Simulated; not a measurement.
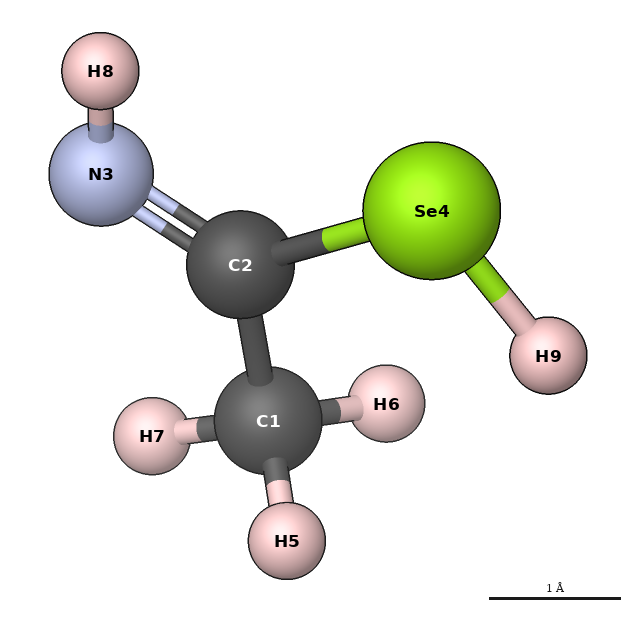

The geometry was computed by an optimisation with PBE-D4/def2-SVP. No frequency run is at hand to confirm it as a minimum.

List the bonds and their lengths.

| bond | length (Å) | order |
| --- | --- | --- |
| C1–C2 | 1.505 | single |
| C1–H5 | 1.109 | single |
| C1–H6 | 1.109 | single |
| C1–H7 | 1.106 | single |
| C2–N3 | 1.274 | double |
| C2–Se4 | 1.967 | single |
| N3–H8 | 1.034 | single |
| Se4–H9 | 1.485 | single |

Run time: a run of the calculation behind this (9 atoms in its input) needed 14 s of wall time on 4 threads of Arm Neoverse V2. The host was shared with other jobs. The program was a development build.
